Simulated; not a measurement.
C$_{3}$Ge$_{2}$

The calculation's input:

```
crystal:
  periodic: [false, false, false]
  atoms:
    - {symbol: Ge, position_ang: [-1.635956, -2.408109, 1.050294]}
    - {symbol: Ge, position_ang: [1.637284, 2.418749, -1.023192]}
    - {symbol: C, position_ang: [0.681863, 1.015047, -0.450034]}
    - {symbol: C, position_ang: [-0.000229, -0.004288, -0.010393]}
    - {symbol: C, position_ang: [-0.682962, -1.021410, 0.433334]}
basis:
  gaussian: {orbitals: def2-TZVP, initial_orbitals: start.molden}
hamiltonian: {xc: pbe0, dispersion: d4}
scf: {omitted_lower_state_checks: [starts]}
output: {orbitals: {seedname: orbitals}}
```

Run with:

```sh
dft run in.yaml --threads 4 --pin off --events-out ev --progress --plain --max-ram 4787MiB
```

Geometry: PBE-D4/def2-SVP.

Theory: RKS PBE0-D4/def2-TZVP.

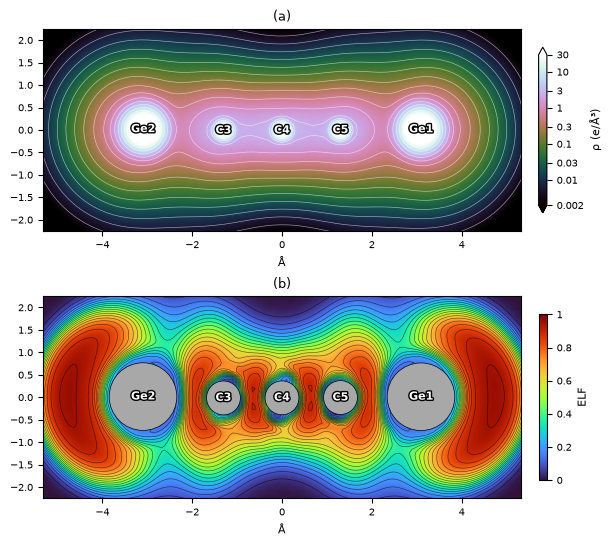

Figure 1. (a) total electron density; (b) ELF on a plane that holds the molecular axis. Grey discs cover the atomic cores in the ELF map.

Q: What does the map show?

A:
- The plane passes through Ge and C nuclei.
- C–C (1.30 Å): ρ is about 2.4 e/Å³ halfway; the ELF peaks at about 0.90 between the atoms; a short, multiple covalent bond.
- C–Ge (1.79 Å): the density is about 1 e/Å³ at the midpoint; the ELF peaks at about 0.85 in the valence shell of C, 0.6 Å from its nucleus, and is about 0.45 at the midpoint.

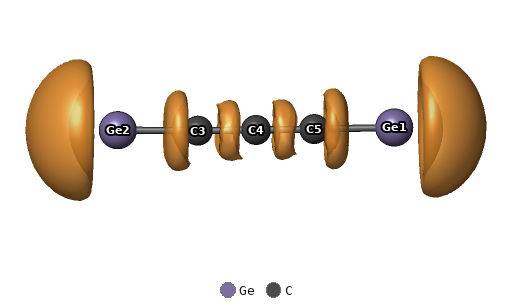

Figure 2. Isosurface of the electron localisation function at 0.8 (orange), seen from one side. Only the valence region is drawn (cores and ρ < 0.01 e/Å³ removed).

Q: What do the ELF domains correspond to?

A: The surface consists of two regions between bonded C–C atoms (shared pairs), two lobes of the valence shell of C pointing towards Ge (polar bonds) and two lobes on Ge, pointing away from the bonds (lone pairs).

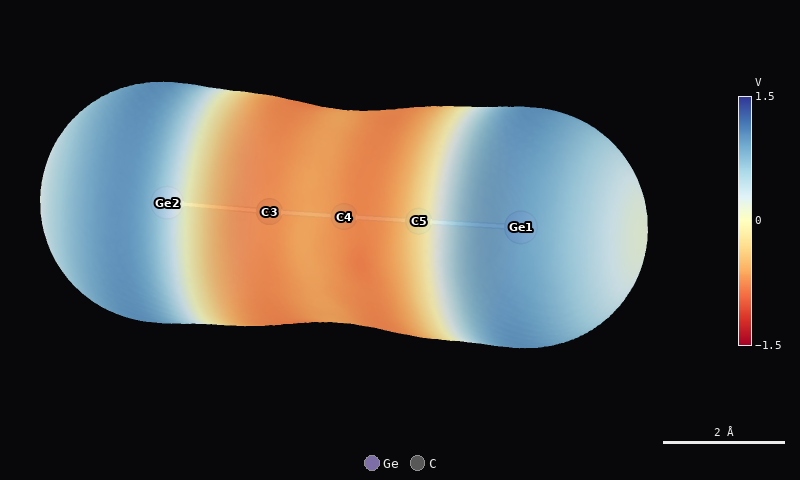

Figure 3. The electrostatic potential painted on the density surface at 0.002 e/bohr³, seen at a tilt; the colour scale runs from red (negative) to blue (positive).

Q: Describe the electrostatic potential map.

A: The most negative region (about −0.8 V) lies over C3, C4 and C5, the most positive (about +1.0 V) over Ge1 and Ge2.

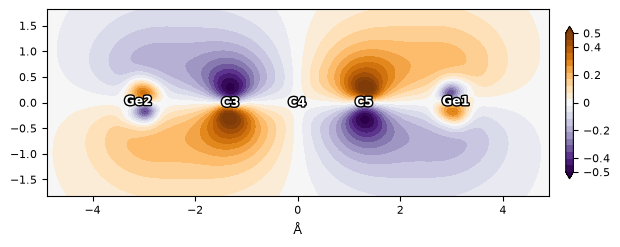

Figure 4. The HOMO on a plane that holds the molecular axis (values in Å⁻³ᐟ²; the overall sign is arbitrary).

Q: What is the character of this orbital?

A: It lies mainly on C3 (about 25 %), C5 (about 25 %), Ge1 (about 20 %), Ge2 (about 20 %) and C4 (about 5 %); it is gerade (even under inversion). It is one of a degenerate set, so its orientation is arbitrary. Its energy is −6.22 eV.

Time and hardware: the PBE0-D4/def2-TZVP single point behind this (5 atoms in its input) took 3 s on 4 threads of Arm Neoverse V2. The host was shared with other jobs. The program was a development build.
